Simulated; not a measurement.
SnGe₁₅, 64 atoms, a = 11.36 Å, b = 11.36 Å, c = 11.53 Å, α = 90.00°, β = 90.00°, γ = 90.00°.

Space group P1.

Computed with an electronic-structure code, DFT r2SCAN, scalar-relativistic, plane waves, PAW.

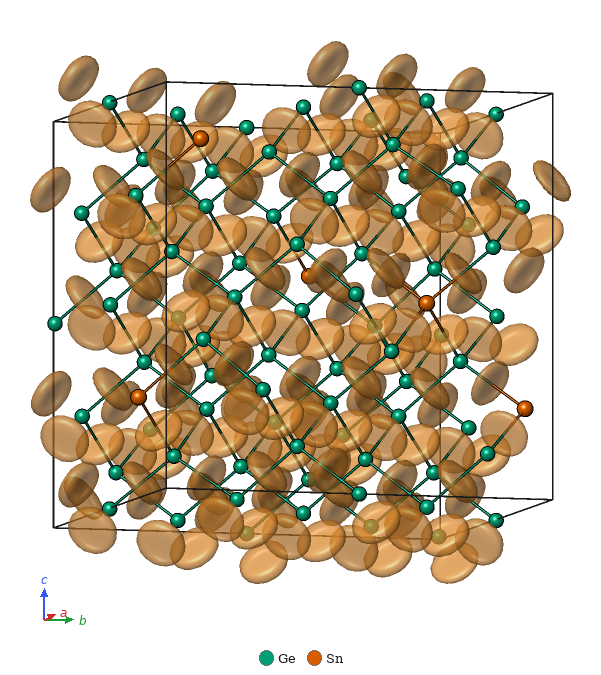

SnGe₁₅. Isosurface of the ELF at 0.65 (orange), seen at an oblique angle. Only the valence region is drawn (cores and ρ < 0.01 e/Å³ removed). Sticks mark near contacts.

Core electrons are frozen (PAW), and the valence fields are smoothed inside the atomic spheres.

What do the ELF domains correspond to?

The surface consists of 112 regions between bonded Ge–Ge atoms (shared pairs) and 16 regions between bonded Ge–Sn atoms (shared pairs), counted in one cell of 64 atoms. Any copies at cell faces, edges or corners count once.

Values along some short contacts:
Ge–Ge (2.43 Å): the ELF peaks at about 0.80 between the atoms: a shared electron pair. Sn–Ge (2.59 Å): the ELF peaks at about 0.75 between the atoms.

Cost: a run of the r2SCAN cell relaxation behind this (64 atoms in its input) needed 22 min on 8 threads of Intel Xeon Platinum 8259CL (Skylake/Cascade Lake), with a peak memory of 9.8 GiB. The host was shared, and the program was a development build.
